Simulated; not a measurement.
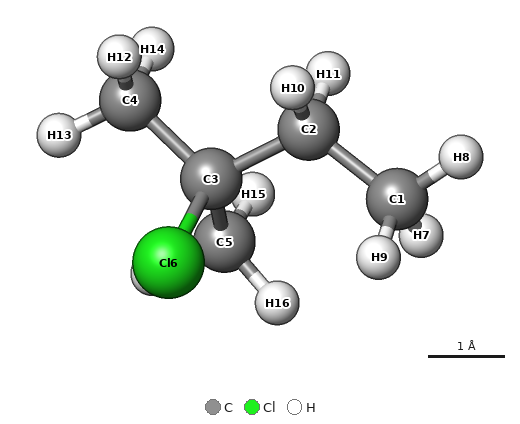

Fig. 1: The structure (ball-and-stick view, seen at a tilt; atoms are numbered from 1 in the order of the input). Bond lengths as drawn: C–C 1.52 to 1.53 Å, C–Cl 1.82 Å and C–H 1.09 to 1.10 Å.

Single-point calculation of C5H11Cl

The run: single-point calculation of C5H11Cl (2-chloro-2-methylbutane), SMILES CCC(C)(C)Cl. Method and program: CCSD(T)/6-31G*, RHF.

The geometry comes from this level: PBE0-D4/def2-TZVP.

**The input**
```yaml
crystal:
  periodic: [false, false, false]
  atoms:
    - {symbol: C, position_ang: [-1.407280, -0.633920, -1.376350]}
    - {symbol: C, position_ang: [-0.185760, -0.902850, -0.518320]}
    - {symbol: C, position_ang: [0.118570, 0.127490, 0.564780]}
    - {symbol: C, position_ang: [1.363760, -0.269030, 1.333620]}
    - {symbol: C, position_ang: [0.238280, 1.537550, 0.021350]}
    - {symbol: Cl, position_ang: [-1.262020, 0.120850, 1.755800]}
    - {symbol: H, position_ang: [-1.297920, 0.276220, -1.969630]}
    - {symbol: H, position_ang: [-1.568780, -1.459610, -2.072230]}
    - {symbol: H, position_ang: [-2.303180, -0.532770, -0.760930]}
    - {symbol: H, position_ang: [-0.280290, -1.879040, -0.033950]}
    - {symbol: H, position_ang: [0.706930, -0.958000, -1.153860]}
    - {symbol: H, position_ang: [1.262400, -1.272460, 1.749840]}
    - {symbol: H, position_ang: [1.555740, 0.427360, 2.150940]}
    - {symbol: H, position_ang: [2.226160, -0.258780, 0.660240]}
    - {symbol: H, position_ang: [1.037000, 1.572250, -0.726170]}
    - {symbol: H, position_ang: [-0.688480, 1.867970, -0.446580]}
    - {symbol: H, position_ang: [0.484850, 2.236770, 0.821470]}
basis:
  gaussian:
    orbitals: 6-31G_st_-spherical.json
correlation:
  method: ccsd_t
  frozen_orbitals: {C: 1, Cl: 5, H: 0}
scf:
  omitted_lower_state_checks: [cluster_reference, increment]
accuracy: high
```

Machine: 1 thread of Arm Neoverse V1, 24 GiB of memory available, shared host.

Launch command:
```bash
dft run in.yaml --threads 1 --pin off --max-ram 3480MiB --events-out events.jsonl --progress --plain --runs-dir runs
```

**The program's output**
```
Functional definition: HF
  name "HF"
  exchange = exact_x
  correlation = 0
these checks for a lower state are left out or cut short: cluster_reference, increment
2833 factors; integrals over basis functions are off by at most 3.8e-9 eV
mean field evaluation 1: about -17826.8329 eV, gradient 3.1e1 eV
mean field evaluation 2: about -17826.8337 eV, gradient 3.1e1 eV
mean field evaluation 4: about -17829.8073 eV, gradient 3.1e0 eV
mean field evaluation 8: about -17829.8381 eV, gradient 1.1e-4 eV
mean field -17829.83813518 eV, -655.2344659694 hartree, gradient 1.2e-8 eV, S^2 0.000000; 0 other end points of the search recorded, 0 dependent functions left out
10 core orbitals not correlated: weight in the atoms' cores, before any rotation towards them, 1.000 or more for the frozen orbitals, at most 0.000 for the correlated occupied ones
reference -17829.83813518 eV, -655.2344659694 hartree; 19, 19 occupied and 81, 81 virtual orbitals, 2833 factors
second order -21.42521993 eV of doubles, -0.00000000 eV of singles
cycle   1  -22.68715118 eV  change    -1.3e0 eV  update   9.7e-2
cycle   2  -23.30326648 eV  change   -6.2e-1 eV  update   2.8e-2
cycle   3  -23.40413909 eV  change   -1.0e-1 eV  update   1.0e-2
cycle   4  -23.40914346 eV  change   -5.0e-3 eV  update   2.5e-3
cycle   5  -23.41000145 eV  change   -8.6e-4 eV  update   6.9e-4
cycle   6  -23.41004957 eV  change   -4.8e-5 eV  update   1.8e-4
cycle   7  -23.41005207 eV  change   -2.5e-6 eV  update   5.3e-5
cycle   8  -23.41006313 eV  change   -1.1e-5 eV  update   1.8e-5
cycle   9  -23.41005995 eV  change    3.2e-6 eV  update   5.3e-6
cycle  10  -23.41005639 eV  change    3.6e-6 eV  update   1.7e-6
cycle  11  -23.41005690 eV  change   -5.1e-7 eV  update   5.7e-7
cycle  12  -23.41005718 eV  change   -2.8e-7 eV  update   2.1e-7
cycle  13  -23.41005736 eV  change   -1.8e-7 eV  update   9.9e-8
cycle  14  -23.41005741 eV  change   -4.2e-8 eV  update   5.1e-8
cycle  15  -23.41005742 eV  change   -1.6e-8 eV  update   3.3e-8
cycle  16  -23.41005748 eV  change   -5.5e-8 eV  update   1.3e-7
cycle  17  -23.41005747 eV  change    1.1e-8 eV  update   2.8e-8
cycle  18  -23.41005747 eV  change   -7.2e-9 eV  update   7.0e-9
cycle  19  -23.41005747 eV  change    2.1e-9 eV  update   2.3e-9
perturbative correction -0.68061927 eV, -0.0250122969 hartree
Total energy: -17853.92881192 eV, -656.1197820105 hartree
Checks for a lower state left out: cluster_reference, increment
```

**Summary**

- outcome: converged
- total energy: −656.119782 hartree
- SCF energy: −655.234466 hartree
- MP2 energy: −656.021828 hartree
- CCSD energy: −656.094770 hartree
- correlation energy: −0.885316 hartree
- (T) correction: −0.025012 hartree
- basis functions: 110
- T1 diagnostic: 0.008
- SCF solution under orbital rotations: stable
- wall time: 89 s
- peak memory: 1.1 GiB
